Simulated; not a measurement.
# Mo(100) with 4 thermally displaced layers, 2x2: scattering by thermal displacements, part 3 of 3

Aim: the resistivity of Mo at 80 K from frozen thermal displacements between perfect leads. The measured value for the pure metal at this temperature is 0.482 µΩ cm (CRC Handbook of Chemistry and Physics, 84th ed., 2003, Electrical Resistivity of Pure Metals).

unnamed code; plane-wave DFT, PBE, PAW files; ballistic transport by layer matching (Landauer), zero bias; PAW set soft_1.

So far, open channels per spin nearest the Fermi level: step 2 (with 4 displaced layers) 6.78.

**4. With 12 displaced layers**

System of this step: Mo(100) with 12 thermally displaced layers, 2x2. The cell holds 88 atoms: 88 Mo. Cell: a = 6.294 Å, b = 6.294 Å, c = 34.617 Å, α = 90.0°, β = 90.0°, γ = 90.0°. It derives from Mo. Regions: lead, 40 atoms (40 Mo); scattering region, 48 atoms (48 Mo). The structure is stacked along c, and the current runs across the ab planes.

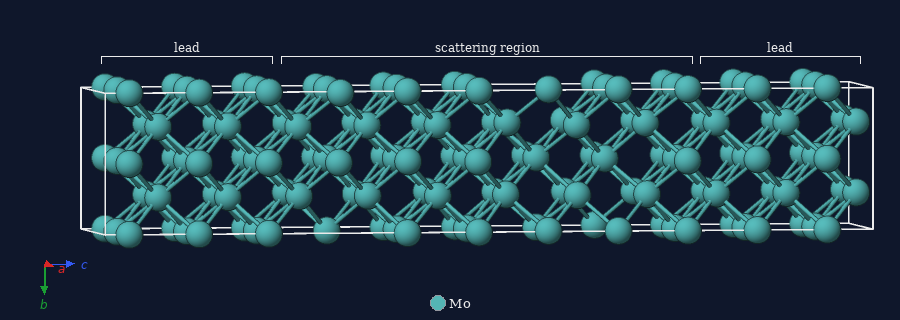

The cell of this step (molybdenum teal). Some periodic images of atoms are drawn too.

Contents of input.yaml:

```yaml
crystal:
  lattice:
    - [6.294, 0.0, 0.0]
    - [0.0, 6.294, 0.0]
    - [0.0, 0.0, 34.617]
  atoms:
    - { symbol: Mo, position: [0.0, 0.0, 0.0227272727] }
    - { symbol: Mo, position: [0.0, 0.5, 0.0227272727] }
    - { symbol: Mo, position: [0.5, 0.0, 0.0227272727] }
    - { symbol: Mo, position: [0.5, 0.5, 0.0227272727] }
    - { symbol: Mo, position: [0.25, 0.25, 0.0681818182] }
    - { symbol: Mo, position: [0.25, 0.75, 0.0681818182] }
    - { symbol: Mo, position: [0.75, 0.25, 0.0681818182] }
    - { symbol: Mo, position: [0.75, 0.75, 0.0681818182] }
    - { symbol: Mo, position: [0.0, 0.0, 0.1136363636] }
    - { symbol: Mo, position: [0.0, 0.5, 0.1136363636] }
    - { symbol: Mo, position: [0.5, 0.0, 0.1136363636] }
    - { symbol: Mo, position: [0.5, 0.5, 0.1136363636] }
    - { symbol: Mo, position: [0.25, 0.25, 0.1590909091] }
    - { symbol: Mo, position: [0.25, 0.75, 0.1590909091] }
    - { symbol: Mo, position: [0.75, 0.25, 0.1590909091] }
    - { symbol: Mo, position: [0.75, 0.75, 0.1590909091] }
    - { symbol: Mo, position: [0.0, 0.0, 0.2045454545] }
    - { symbol: Mo, position: [0.0, 0.5, 0.2045454545] }
    - { symbol: Mo, position: [0.5, 0.0, 0.2045454545] }
    - { symbol: Mo, position: [0.5, 0.5, 0.2045454545] }
    - { symbol: Mo, position: [0.2472285645, 0.2495313688, 0.2502315976] }
    - { symbol: Mo, position: [0.2482843639, 0.7402613473, 0.2499334668] }
    - { symbol: Mo, position: [0.751140814, 0.2554901623, 0.2505318979] }
    - { symbol: Mo, position: [0.7467419713, 0.7463358781, 0.2518506652] }
    - { symbol: Mo, position: [0.0038304829, 0.0092716719, 0.297414604] }
    - { symbol: Mo, position: [0.9958584479, 0.5019504275, 0.2958762677] }
    - { symbol: Mo, position: [0.5028330393, 0.0027433823, 0.2956405277] }
    - { symbol: Mo, position: [0.50088153, 0.4923935876, 0.2953023011] }
    - { symbol: Mo, position: [0.2462151721, 0.2506383175, 0.3404787355] }
    - { symbol: Mo, position: [0.2531312639, 0.7541465743, 0.3411932284] }
    - { symbol: Mo, position: [0.7516006026, 0.250470543, 0.340496913] }
    - { symbol: Mo, position: [0.7491672116, 0.7474907897, 0.3412662157] }
    - { symbol: Mo, position: [7.14492e-05, 0.0029427892, 0.385140675] }
    - { symbol: Mo, position: [0.0044943846, 0.496138847, 0.3856877624] }
    - { symbol: Mo, position: [0.499000444, 0.9971478631, 0.3866316041] }
    - { symbol: Mo, position: [0.4970932884, 0.4945857653, 0.3855851127] }
    - { symbol: Mo, position: [0.2566419212, 0.250224058, 0.4307435224] }
    - { symbol: Mo, position: [0.2500424106, 0.7421230146, 0.4334653979] }
    - { symbol: Mo, position: [0.7422823228, 0.2524236876, 0.432318565] }
    - { symbol: Mo, position: [0.7426593296, 0.7515201512, 0.4327360341] }
    - { symbol: Mo, position: [0.0023671019, 0.001321396, 0.4781463284] }
    - { symbol: Mo, position: [0.00081458, 0.5017031545, 0.477156095] }
    - { symbol: Mo, position: [0.5031985192, 0.9952342387, 0.47800151] }
    - { symbol: Mo, position: [0.4974419088, 0.4944785626, 0.4776089226] }
    - { symbol: Mo, position: [0.2585705947, 0.2548685001, 0.5222526401] }
    - { symbol: Mo, position: [0.2535339301, 0.7477005644, 0.5226131184] }
    - { symbol: Mo, position: [0.7504532384, 0.2382690729, 0.5229036456] }
    - { symbol: Mo, position: [0.7447875991, 0.7464694165, 0.5213701622] }
    - { symbol: Mo, position: [0.9923224175, 0.9952247199, 0.5689417436] }
    - { symbol: Mo, position: [0.0084343414, 0.4998723991, 0.569186763] }
    - { symbol: Mo, position: [0.4986635968, 0.9903206294, 0.5683198097] }
    - { symbol: Mo, position: [0.5022560962, 0.4978301269, 0.5684600021] }
    - { symbol: Mo, position: [0.2528985684, 0.2456289955, 0.6122770038] }
    - { symbol: Mo, position: [0.2488798998, 0.7489315051, 0.6133117529] }
    - { symbol: Mo, position: [0.7549979409, 0.2587358006, 0.6132528587] }
    - { symbol: Mo, position: [0.7535381169, 0.7547634678, 0.6142927923] }
    - { symbol: Mo, position: [0.0053029038, 0.9980294507, 0.6597718678] }
    - { symbol: Mo, position: [0.0102489484, 0.5040685603, 0.6585203247] }
    - { symbol: Mo, position: [0.5030765471, 0.0063908056, 0.6594305445] }
    - { symbol: Mo, position: [0.4971477816, 0.507811852, 0.6579405544] }
    - { symbol: Mo, position: [0.2525485914, 0.2499181111, 0.7034467386] }
    - { symbol: Mo, position: [0.2561734692, 0.7517611824, 0.703471469] }
    - { symbol: Mo, position: [0.7530462524, 0.247815021, 0.7027940227] }
    - { symbol: Mo, position: [0.7465124149, 0.7513342303, 0.7051305907] }
    - { symbol: Mo, position: [0.000838173, 0.0002286481, 0.7504326048] }
    - { symbol: Mo, position: [0.9989319326, 0.5059583377, 0.750136818] }
    - { symbol: Mo, position: [0.5014879791, 0.0027377972, 0.7490269233] }
    - { symbol: Mo, position: [0.4964095359, 0.5077384383, 0.7503086367] }
    - { symbol: Mo, position: [0.25, 0.25, 0.7954545455] }
    - { symbol: Mo, position: [0.25, 0.75, 0.7954545455] }
    - { symbol: Mo, position: [0.75, 0.25, 0.7954545455] }
    - { symbol: Mo, position: [0.75, 0.75, 0.7954545455] }
    - { symbol: Mo, position: [0.0, 0.0, 0.8409090909] }
    - { symbol: Mo, position: [0.0, 0.5, 0.8409090909] }
    - { symbol: Mo, position: [0.5, 0.0, 0.8409090909] }
    - { symbol: Mo, position: [0.5, 0.5, 0.8409090909] }
    - { symbol: Mo, position: [0.25, 0.25, 0.8863636364] }
    - { symbol: Mo, position: [0.25, 0.75, 0.8863636364] }
    - { symbol: Mo, position: [0.75, 0.25, 0.8863636364] }
    - { symbol: Mo, position: [0.75, 0.75, 0.8863636364] }
    - { symbol: Mo, position: [0.0, 0.0, 0.9318181818] }
    - { symbol: Mo, position: [0.0, 0.5, 0.9318181818] }
    - { symbol: Mo, position: [0.5, 0.0, 0.9318181818] }
    - { symbol: Mo, position: [0.5, 0.5, 0.9318181818] }
    - { symbol: Mo, position: [0.25, 0.25, 0.9772727273] }
    - { symbol: Mo, position: [0.25, 0.75, 0.9772727273] }
    - { symbol: Mo, position: [0.75, 0.25, 0.9772727273] }
    - { symbol: Mo, position: [0.75, 0.75, 0.9772727273] }
kpoints:
  mp_grid: { grid: [4, 4, 1] }
hamiltonian:
  xc: pbe
  pseudopotentials: { kind: paw, paw: { folder: soft_1 } }
scf:
  occupations: { method: fermi_dirac, width: 0.1 }
output:
  transmission: { leads: [[0, 4]], kmesh: [8, 8], e_range: [-0.05, 0.05], de: 0.05 }
  write_potential: true
  write_density: true
  volumetric_format: npy
```

The run is started by

```
$ dft run input.yaml --threads 4 --pin off --max-ram 15360MiB --backend cpu --events-out ev --progress --plain --runs-dir out
```

Numbers of over 12 decimals in the logs are rounded to 6 here.

The log of the run:

```text
[...]
Crystal: 88 atoms, lattice volume = 1371.333 Å³
Basis set: ecut = 420 eV, 26839 PW (Γ)
Bands: 740, of which v1, the nominal top of the filled ones, is band 616 counted from 1 (615 counted from 0)
Symmetry: 1 space group operations
[...]
k-points: 10 of 16 (time reversal used)
[...]
SCF iter   1: F=—  HF=-436186.779497 eV  |F-HF|=—  |Δ(HF+E_count)|=         —  Δρ=1.06e-1  dr2=1.56e2  ethr=3.10e-3  ⟨swp⟩=4.5  Hψ=27258  notcnv=0
[...]
SCF iter   8: F=-436132.348927 eV  HF=-436132.348927 eV  |F-HF|=2.17e-8  |Δ(HF+E_count)|=   1.28e-9  Δρ=8.94e-7  dr2=2.76e-8  ethr=8.12e-12  ⟨swp⟩=6.0  Hψ=16908  notcnv=0
SCF 1 converged in 8 iterations: F = -436132.348927 eV  dr2 = 2.76e-8
[...]
transmission: 234 of 2312 steps passed
transmission: 465 of 2312 steps passed
[...]
transmission: 2312 of 2312 steps passed
SCF converged after 8 iterations
Free energy (F): -436132.348927 eV
[...]
Internal energy: -436130.182564 eV  (E = F + TS)
E sigma→0 (E₀):  -436131.265746 eV
Entropy (-TS):   -2.166363 eV (-24.618 meV/atom)
Fermi energy:    21.134245 eV
[...]
--- Band table (eV; the first three rows and the last of 10) ---
  k-point 0: bands = [... 612 lower, 21.1062, 21.1161, 21.1201, 21.1232, 21.1272, 21.1461, 21.3101, 21.3168, ... 120 higher]
  k-point 1: bands = [... 612 lower, 21.0827, 21.0942, 21.0994, 21.1048, 21.1076, 21.1196, 21.1405, 21.1552, ... 120 higher]
  k-point 2: bands = [... 612 lower, 21.0661, 21.0731, 21.1028, 21.1048, 21.1981, 21.2226, 21.3280, 21.3466, ... 120 higher]
  k-point 9: bands = [... 612 lower, 20.3524, 20.3681, 20.3958, 20.4100, 21.4266, 21.4474, 21.4679, 21.4760, ... 120 higher]
--- Transmission ---
  basis      : 349 plane waves across, 68 finite elements along
  points     : 34, standing for a mesh of 8 x 8
[...]
channels       : 6.593750e0 a spin
[...]
slowest decay  : 0.0446 /Å at (0.5000, 0.3750)
  junction   : crystal 0 to crystal 0, 0.70 to 33.74 Å
    transmission   : 5.889752e0 a spin
[...]
```

Wall time 16 min (4 threads of Intel Xeon Platinum 8488C (Sapphire Rapids), shared host); peak memory 8.2 GiB; 60 min of CPU time.

Numbers from this step:

* free energy: -436132.3489 eV
* energy at zero smearing: -436131.2657 eV
* Fermi energy: 21.13 eV
* transmission per spin nearest the Fermi level: 5.890
* step of the lead's potential: 3 meV

Per spin. The transmission, zone mean by energy, zero at the Fermi level:

```
energy (eV)  transmission, zone mean
    -0.0500                     5.85
     0.0000                     5.89
     0.0500                     6.05
```

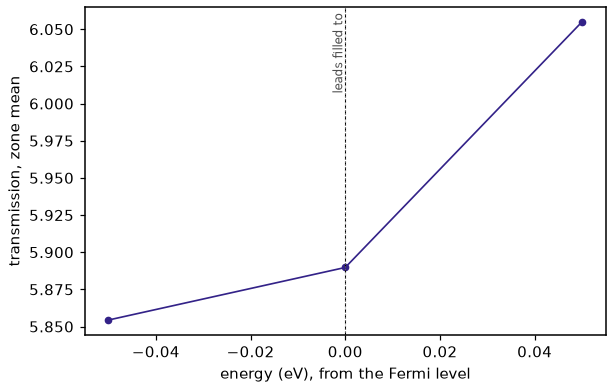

Transmission, zone mean, plotted against energy.

Over the solved energies the transmission per spin lies between 5.85 and 6.05, out of 6.64 channels of the lead on average (up to 6.78).

**5. Resistance against length**

This step: plane-wave DFT, PBE, PAW files; ballistic transport by layer matching (Landauer), zero bias; resistivity from the slope of the area resistance; PAW set soft_1.

Numbers from this step:

* resistivity: 5.403 µΩ cm
* intercept: -0.006389 fΩ m²
* scatter about the fit: 0.006247 fΩ m²

Resistance, by row:

```
run  length (Å)      T  channels N  RA (fΩ m²)
 n4       6.294  6.559        6.76      0.0232
 n8       12.59  6.044       6.594     0.07046
n12       18.88  5.933       6.635     0.09122
```

Table of area resistance by length of the displaced region:

```
length of the displaced region (Å)  area resistance (fΩ m²)
                              6.29                   0.0232
                             12.59                   0.0705
                             18.88                   0.0912
```

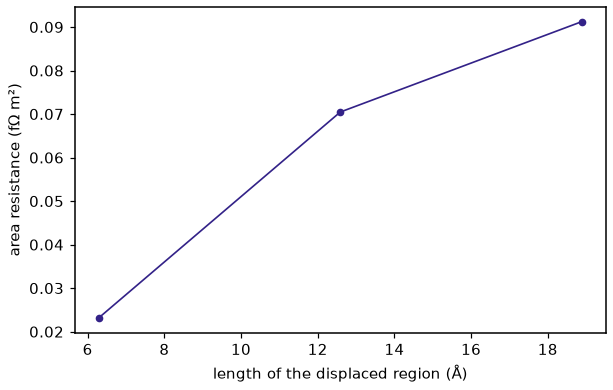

Area resistance, plotted against length of the displaced region.

The area resistance goes from 0.023 to 0.091 fΩ m² between 6.3 and 18.9 Å, a slope of 5.4 µΩ cm.

By hand from the end points: (0.09122 − 0.02320) fΩ m² / (18.88 − 6.29) Å = 5.4 µΩ cm, since 1 fΩ m² per Å is 1000 µΩ cm.

**6. Results**

```yaml
resistivity_from_the_slope: 5.40 µΩ cm
area_resistance_over_6p29_a: 0.0232 fΩ m²
area_resistance_over_12p6_a: 0.0705 fΩ m²
area_resistance_over_18p9_a: 0.0912 fΩ m²
```

In words: The slope gives 5.4 µΩ cm. The points scatter by 0.0062 fΩ m² about the line, with one random draw a length in a 2x2 cell, so the slope is a rough value. The mean square of the displacements drawn is 0.75, 0.94 and 0.81 of the nominal one at the three lengths; with each resistance scaled back by that, the slope is 6.5 µΩ cm, the value used below. The lead's own channel count moves between the runs (6.76, 6.59 and 6.64), which shifts RA and the slope too. Read with a model of isotropic scattering on a spherical Fermi surface and the lead's 1.3×10¹⁵ S/m², this slope means a mean free path near 101 Å; over these lengths the model's slope is 1.16 times its bulk resistivity, which would be 5.6 µΩ cm. This far under the Debye temperature the model doesn't describe a real metal: frozen displacements count zero-point motion as scattering and turn electrons through all angles, while in the metal the short-wave phonons freeze out. The measured value is 0.482 µΩ cm (CRC Handbook of Chemistry and Physics, 84th ed., 2003, Electrical Resistivity of Pure Metals); the scaled slope is 13 times that and the corrected value 12: clearly high.

[Logs are printed without paths, hosts, clocks, repeated set-up lines and the standing remarks that a program may print on its own settings, such as how far it seeks lower states.]

[Hosts, paths, dates, database ids (printed as entryN), source tags and the programs' standing remarks are cut or masked in the printed files.]
